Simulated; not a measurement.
# H4OSi: what the fields show

Input file:

```
crystal:
  periodic: [false, false, false]
  atoms:
    - {symbol: Si, position_ang: [-0.241381, 0.244880, -0.195400]}
    - {symbol: H, position_ang: [0.574899, 0.556844, -1.400925]}
    - {symbol: O, position_ang: [0.678421, -0.394349, 1.013248]}
    - {symbol: H, position_ang: [-1.329492, -0.683878, -0.607894]}
    - {symbol: H, position_ang: [-0.824255, 1.490208, 0.353268]}
    - {symbol: H, position_ang: [1.141805, -1.213704, 0.837703]}
basis:
  gaussian: {orbitals: def2-TZVPP}
hamiltonian: {xc: pbe0, dispersion: d4}
output: {orbitals: {seedname: orbitals}}
```

Launched as:

```sh
dft run in.yaml --threads 2 --pin off --events-out ev --progress --plain --max-ram 4352MiB
```

The product side of a reaction path; geometry: PBE0-D4/def2-TZVP.

These are results of RKS PBE0-D4/def2-TZVPP, not measurements.

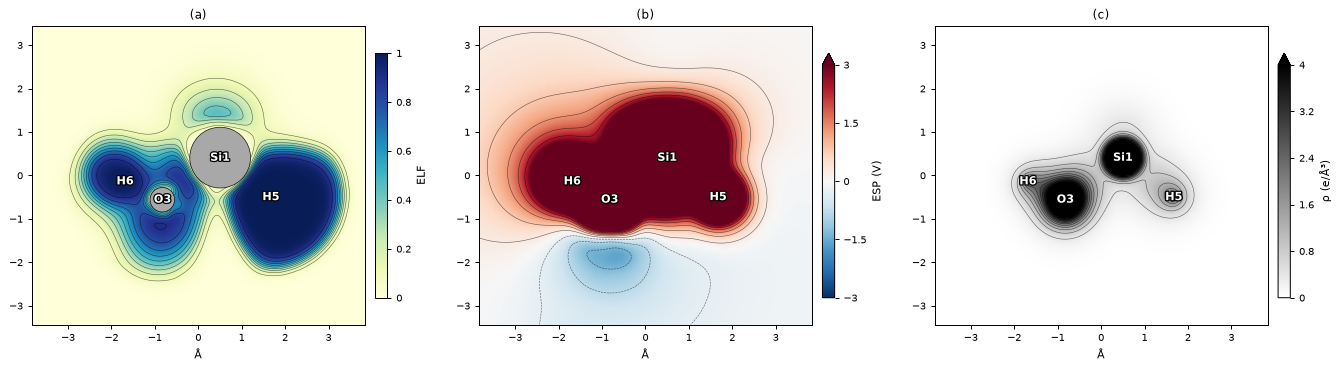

Figure 1. (a) electron localisation function; (b) molecular electrostatic potential; (c) total electron density on the plane of atoms Si1, O3 and H6. Grey discs cover the atomic cores in the ELF map.

Q: What does the map show?

A:
- The section cuts through Si, O and H sites.
- Si–O (1.65 Å): ρ at the midpoint is about 1.2 e/Å³; the ELF peaks at about 0.85 between the atoms: a shared but strongly polarised pair.
- O–H (0.96 Å): ρ is about 3.8 e/Å³ halfway; the ELF climbs to about 1 towards the hydrogen, as it does in any bond to H (a covalent bond by its length).
- Si–H (1.48 Å): the density is about 0.83 e/Å³ at the midpoint; the ELF climbs to about 1 towards the hydrogen.
- The ELF also peaks beside O3, away from the bonds: lone-pair regions.
- In this plane, outside the dense part of the molecule, the potential is most negative (−1.6 V) near O3.

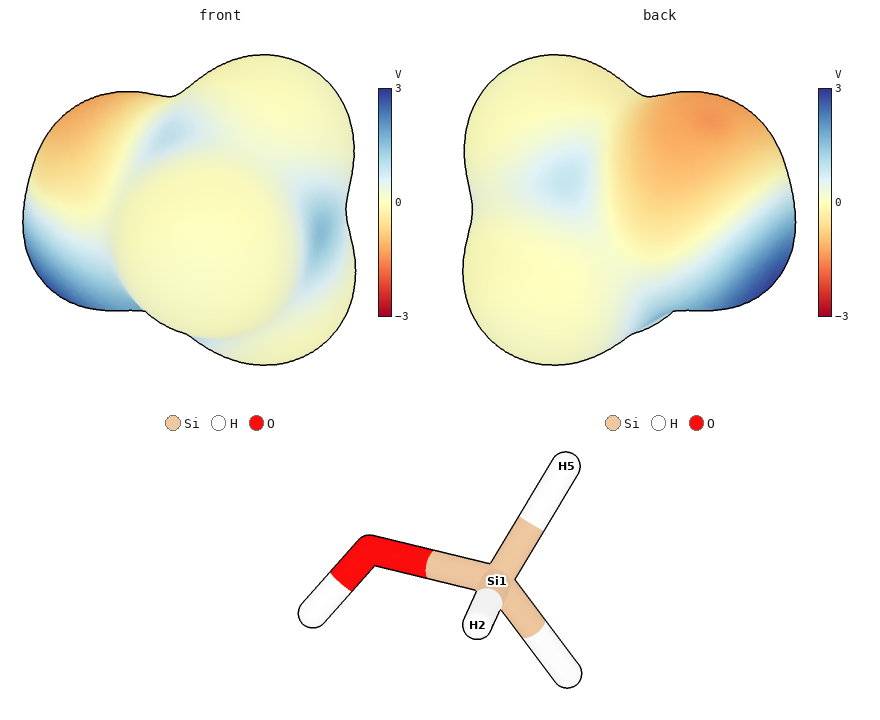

Figure 2. The molecular electrostatic potential painted on the density surface at 0.002 e/bohr³, seen from the front and from behind; red is negative and blue positive. The bare structure is drawn below in the same view.

Q: Which sites attract a positive test charge, and which a negative one?

A: A positive charge is drawn to the negative regions and a negative charge to the positive ones. The most negative region (about −1.3 V) lies over O3, the most positive (about +2.8 V) over H6. O3 is a likely acceptor of a hydrogen bond.

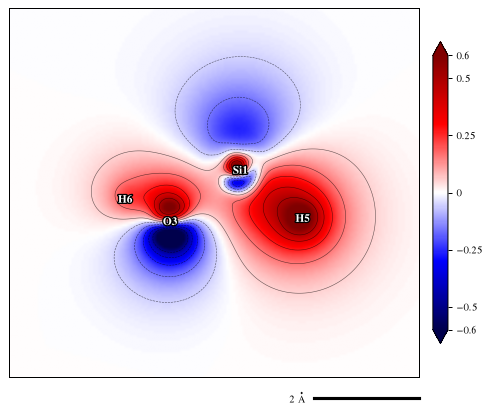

Figure 3. The HOMO−1 on the plane of atoms Si1, O3 and H6 (values in Å⁻³ᐟ²; the overall sign is arbitrary).

Q: Where does this orbital lie, and at what energy?

A: It lies mainly on Si1 (about 35 %), H5 (about 25 %), O3 (about 20 %), H2 (about 10 %) and H4 (about 10 %). Its energy is −9.33 eV.

Run time: the PBE0-D4/def2-TZVPP run behind this (6 atoms in its input) took 1.1 s of wall time on 2 threads of Arm Neoverse V1. The host was shared, so the time is rough. The program was a development build.
